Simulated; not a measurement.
# Layer-resolved density of states of CO on 2H-WSe₂, other site

The density of states of CO on 2H-WSe₂, other site, projected onto the atoms of each layer (PBE-D4, 6 × 6 k-points in the plane). Symbols along the top name the layers, the dashed line is the valence edge. The brightest or darkest 1 % of values share one colour.

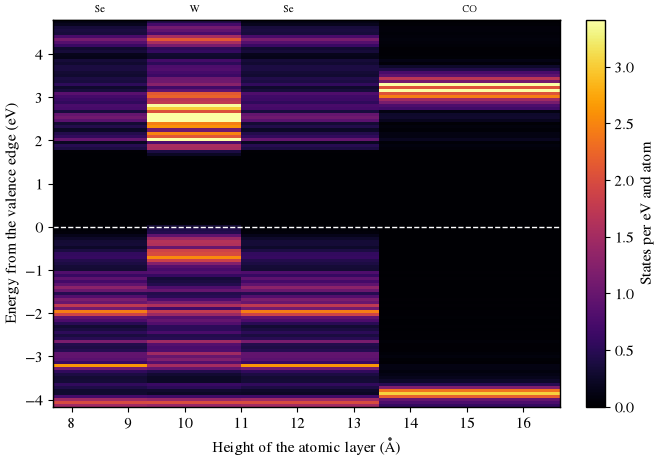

On this mesh of k-points the gap is 1.54 eV, and no layer has states in it. In the top 1 eV of the valence band the W layer at 10.2 Å has the most states per atom (1.26 per eV), in the lowest 1 eV of the conduction band the W layer at 10.2 Å (1.75). Spin–orbit coupling is left out.

Unless a measurement is named, the values are calculated.

Cost of the run (SCF and DOS, PBE-D4, W9CSe18O, 29 atoms, k-mesh 6×6×1, cutoff 420 eV): 21 min of wall time on 4 threads of Arm Neoverse V1, shared host.
